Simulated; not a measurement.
# H₂ on a two-dimensional sheet of SiGe of the honeycomb type: a line through an energy map, part 2 of 2

How does the energy of H₂ on a two-dimensional sheet of SiGe of the honeycomb type (8 atoms of substrate and one adsorbate in a 2 × 2 cell) vary with height of the H2 axis above the plane of Si1, at distance H9-H10 = 1.181 Å?

DFT PBE+D3(BJ), scalar-relativistic, plane waves, PAW.

### 7 Grid point (1.181 Å, 2.60 Å)

Input file input.yaml:

```yaml
crystal:
  lattice:
    - [7.8413017966, -1.0e-10, 0.0]
    - [-3.9206508982, 6.7907665546, 0.0]
    - [0.0, 0.0, 18.5880098198]
  atoms:
    - { symbol: Si, position: [0.1666666667, 0.3333333333, 0.2468263071] }
    - { symbol: Si, position: [0.1666666667, 0.8333333333, 0.2468263071] }
    - { symbol: Si, position: [0.6666666667, 0.3333333333, 0.2468263071] }
    - { symbol: Si, position: [0.6666666667, 0.8333333333, 0.2468263071] }
    - { symbol: Ge, position: [0.3333333333, 0.1666666667, 0.2151924837] }
    - { symbol: Ge, position: [0.3333333333, 0.6666666667, 0.2151924837] }
    - { symbol: Ge, position: [0.8333333333, 0.1666666667, 0.2151924837] }
    - { symbol: Ge, position: [0.8333333333, 0.6666666667, 0.2151924837] }
    - { symbol: H, position: [0.7065218451, 0.7934781549, 0.3867014215] }
    - { symbol: H, position: [0.7934781549, 0.7065218451, 0.3867014215] }
basis:
  ecutwfc: 420
kpoints:
  mp_grid: { grid: [6, 6, 1] }
hamiltonian:
  xc: pbe
  pseudopotentials: { kind: paw, paw: { folder: soft_1 } }
  dispersion: d3bj
scf:
  occupations: { method: gaussian, width: 0.1 }
output:
  forces: true
  eigenvalues: true
efield:
  axis: 3
  dipole_correction: true
  ramp_width: 0.04
```

Launch:

```sh
> dft run input.yaml --threads 1 --pin off --max-ram 3072MiB --backend cpu --events-out ev --progress --plain --runs-dir out
```

The log of the run, shortened:

```text
[...]
SCF converged after 9 iterations
Free energy (F): -19750.184460 eV
[...]
E sigma→0 (E₀):  -19750.182366 eV
Entropy (-TS):   -0.004189 eV (-0.419 meV/atom)
Fermi energy:    -2.472177 eV
Dipole field:    D = -0.006535 V/Å  (p = -0.035744 e·Å, saw-weighted, corrected)
Work function:   Φ+ = 4.6430 eV   Φ− = 4.5215 eV
Levels:          The Fermi level and band energies are counted from a zero that moves with the ramp; work functions are not
[...]
--- Forces (eV/Å), atoms counted from 1 ---
  atom   1  Si    -0.01241403     0.00716724     0.02407239
  atom   2  Si    -0.09516186    -0.02855131     0.00831880
  atom   3  Si    -0.02285477     0.09668824     0.00831880
  atom   4  Si    -0.05849147     0.03377007    -0.05273628
  atom   5  Ge     0.00918990    -0.00530579     0.02059781
  atom   6  Ge     0.05409537    -0.00255641    -0.00745144
  atom   7  Ge     0.02926160    -0.04556976    -0.00745144
  atom   8  Ge     0.09221622    -0.05324106    -0.16727651
[...]
--- Band table (eV; the first three rows and the last of 13) ---
[...]
```

It took 27 s on 1 thread of Intel Xeon 6975P-C (Granite Rapids), shared host; peak memory 1 GiB.

From the log: work function 4.64 eV (top face), 4.52 eV (bottom face); gap on the mesh 0.13 eV, too small against the smearing to count; dipole along +c -0.036 e·Å per cell.

### 8 Grid point (1.181 Å, 3.00 Å)

input.yaml: that of step 7 with these lines changed.

```diff
@@ -14,4 +14,4 @@
     - { symbol: Ge, position: [0.8333333333, 0.6666666667, 0.2151924837] }
-    - { symbol: H, position: [0.7065218451, 0.7934781549, 0.3867014215] }
-    - { symbol: H, position: [0.7934781549, 0.7065218451, 0.3867014215] }
+    - { symbol: H, position: [0.7065218451, 0.7934781549, 0.4082206699] }
+    - { symbol: H, position: [0.7934781549, 0.7065218451, 0.4082206699] }
 basis:
```

Launch:

```sh
> dft run input.yaml --threads 1 --pin off --max-ram 3072MiB --backend cpu --events-out ev --progress --plain --runs-dir out
```

The log of the run, shortened:

```text
Warning: RAYON_NUM_THREADS=1 ignored (pool sized by the plan → 1); use --threads N
[...]
[... 5 set-up lines as earlier in the session ...]
[...]
Crystal: 10 atoms, lattice volume = 989.783 Å³
Basis set: ecut = 420 eV, 19293 PW (Γ), exchange–correlation on 108×108×250 points (8 copies of the dense FFT grid, shifted against one another)
Bands: 47, of which v1, the nominal top of the filled ones, is band 37 counted from 1 (36 counted from 0)
[... 2 set-up lines as earlier in the session ...]
k-points: 13 of 36 (time reversal used)
[...]
SCF converged after 9 iterations
Free energy (F): -19750.220542 eV
[...]
E sigma→0 (E₀):  -19750.217577 eV
Entropy (-TS):   -0.005929 eV (-0.593 meV/atom)
Fermi energy:    -2.454197 eV
Dipole field:    D = -0.006444 V/Å  (p = -0.035247 e·Å, saw-weighted, corrected)
Work function:   Φ+ = 4.6189 eV   Φ− = 4.4991 eV
Levels:          The Fermi level and band energies are counted from a zero that moves with the ramp; work functions are not
[...]
--- Forces (eV/Å), atoms counted from 1 ---
  atom   1  Si    -0.00514262     0.00296909     0.01331515
  atom   2  Si    -0.04602304    -0.01435558     0.00855793
  atom   3  Si    -0.01057922     0.04703491     0.00855793
  atom   4  Si    -0.01221460     0.00705210    -0.01512915
  atom   5  Ge     0.00485205    -0.00280133     0.01362348
  atom   6  Ge     0.02660123     0.00121876     0.00155392
  atom   7  Ge     0.01224514    -0.02364672     0.00155392
  atom   8  Ge     0.02684688    -0.01550005    -0.05732089
[...]
--- Band table (eV; the first three rows and the last of 13) ---
[...]
```

Run time: 31 s. Hardware: 1 thread of Intel Xeon 6975P-C (Granite Rapids), shared host; peak memory 1 GiB.

From the log: work function 4.62 eV (top face), 4.50 eV (bottom face); gap on the mesh 0.05 eV, too small against the smearing to count; dipole along +c -0.035 e·Å per cell.

### 9 Changed: n_extra_bands 2

input.yaml: that of step 8 with these lines changed.

```diff
@@ -26,2 +26,3 @@
   occupations: { method: gaussian, width: 0.1 }
+  n_extra_bands: 2
 output:
```

Launch:

```sh
> dft run input.yaml --threads 1 --pin off --max-ram 3072MiB --backend cpu --events-out ev --progress --plain --runs-dir out
```

The log of the run, shortened:

```text
Warning: RAYON_NUM_THREADS=1 ignored (pool sized by the plan → 1); use --threads N
scf.n_extra_bands = 2 over 37 filled bands (N_el = 74.0): the run solves 39 bands
[...]
[... 5 set-up lines as earlier in the session ...]
[...]
Crystal: 10 atoms, lattice volume = 989.783 Å³
Basis set: ecut = 420 eV, 19293 PW (Γ), exchange–correlation on 108×108×250 points (8 copies of the dense FFT grid, shifted against one another)
Bands: 39, of which v1, the nominal top of the filled ones, is band 37 counted from 1 (36 counted from 0)
[... 2 set-up lines as earlier in the session ...]
[...]
SCF converged after 9 iterations
Free energy (F): -19750.220542 eV
[...]
E sigma→0 (E₀):  -19750.217577 eV
Entropy (-TS):   -0.005929 eV (-0.593 meV/atom)
Fermi energy:    -2.454197 eV
Dipole field:    D = -0.006440 V/Å  (p = -0.035225 e·Å, saw-weighted, corrected)
Work function:   Φ+ = 4.6189 eV   Φ− = 4.4992 eV
Levels:          The Fermi level and band energies are counted from a zero that moves with the ramp; work functions are not
[...]
--- Forces (eV/Å), atoms counted from 1 ---
  atom   1  Si    -0.00515290     0.00297503     0.01331321
  atom   2  Si    -0.04601583    -0.01436320     0.00855314
  atom   3  Si    -0.01056902     0.04703248     0.00855314
  atom   4  Si    -0.01222136     0.00705601    -0.01512849
  atom   5  Ge     0.00486218    -0.00280718     0.01361492
  atom   6  Ge     0.02658682     0.00122245     0.00155041
  atom   7  Ge     0.01223474    -0.02363608     0.00155041
  atom   8  Ge     0.02686036    -0.01550784    -0.05732581
[...]
--- Band table (eV; the first three rows and the last of 13) ---
[...]
```

Run time: 26 s. Hardware: 1 thread of Intel Xeon 6975P-C (Granite Rapids), shared host; peak memory 0.98 GiB.

| run | ending | energy change | gap (eV) | force (eV/Å) | cycles | time |
| --- | --- | --- | --- | --- | --- | --- |
| step 8 | converged | 0 | 0.05 | 4.59 | 9 | 31 s |
| variant | converged | 0.0 meV/atom | 0.05 | 4.59 | 9 | 26 s |

Energy and cycle count are those of the reference, so the change (band count) left the result and the number of cycles as they were.

### 10 Point (1.181 Å, 3.60 Å)

input.yaml: that of step 8 with these lines changed.

```diff
@@ -14,4 +14,4 @@
     - { symbol: Ge, position: [0.8333333333, 0.6666666667, 0.2151924837] }
-    - { symbol: H, position: [0.7065218451, 0.7934781549, 0.4082206699] }
-    - { symbol: H, position: [0.7934781549, 0.7065218451, 0.4082206699] }
+    - { symbol: H, position: [0.7065218451, 0.7934781549, 0.4404995424] }
+    - { symbol: H, position: [0.7934781549, 0.7065218451, 0.4404995424] }
 basis:
```

Launch:

```sh
> dft run input.yaml --threads 1 --pin off --max-ram 3072MiB --backend cpu --events-out ev --progress --plain --runs-dir out
```

The log of the run, shortened:

```text
[...]
SCF converged after 8 iterations
Free energy (F): -19750.209805 eV
[...]
E sigma→0 (E₀):  -19750.206680 eV
Entropy (-TS):   -0.006250 eV (-0.625 meV/atom)
Fermi energy:    -2.440454 eV
Dipole field:    D = -0.006026 V/Å  (p = -0.032959 e·Å, saw-weighted, corrected)
Work function:   Φ+ = 4.5968 eV   Φ− = 4.4848 eV
Levels:          The Fermi level and band energies are counted from a zero that moves with the ramp; work functions are not
[...]
--- Forces (eV/Å), atoms counted from 1 ---
  atom   1  Si    -0.00023383     0.00013500     0.00668871
  atom   2  Si    -0.01454130    -0.00440095     0.00664539
  atom   3  Si    -0.00345932     0.01479361     0.00664539
  atom   4  Si     0.00410854    -0.00237207     0.01306564
  atom   5  Ge     0.00097726    -0.00056422     0.00620965
  atom   6  Ge     0.00774857     0.00124548     0.00271290
  atom   7  Ge     0.00279567    -0.00733320     0.00271290
  atom   8  Ge     0.00260565    -0.00150437    -0.00481497
[...]
--- Band table (eV; the first three rows and the last of 13) ---
[...]
```

Wall time 25 s (1 thread of Intel Xeon 6975P-C (Granite Rapids), shared host); peak memory 1 GiB.

Read from this run: work function 4.60 eV (top face), 4.48 eV (bottom face); gap on the mesh 11 meV, too small against the smearing to count; dipole along +c -0.033 e·Å per cell.

### 11 The line in numbers

The summary covers parts 1 to 2.

```
height of the H2 axis above the plane of Si1 (Å)  step  energy (eV)  slope (eV per Å)
                                            1.09     3         1.61              −8.4
                                            1.41     4         0.44              −0.6
                                            1.73     5         0.43              −0.5
                                            2.05     6         0.23              −0.5
                                            2.60     7        0.036              −0.2
                                            3.00     8         0.00               0.0
                                            3.60    10        0.011               0.0
```

Energies count from the lowest point of the line. Slopes come from the forces (and the stress, where the cell changes), not from differences of energies.

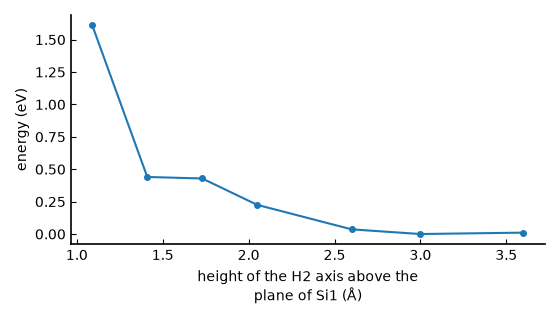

Energy along the line.

| run | outcome |
| --- | --- |
| step 9, run with n_extra_bands 2 (against step 8) | 0.0 meV/atom |

In words: Of the points computed the energy is lowest at 3.00 Å. The highest point computed, at 1.09 Å, lies 1.61 eV above the lowest. This is one cut through a surface in two coordinates; the map's lowest point lies off it. The gap on the mesh closes on part of the grid. The runs have no spin polarisation; an open-shell atom or a torn bond's fragment regains its moment more than about 2.3 Å from its partners, so points where that holds lie too high, by up to some tenths of an eV; an intact closed-shell molecule is not affected.

Counted by bands, a gap of 0.03 eV stays open on the mesh in one run that reads as metallic: the smearing reaches across it.
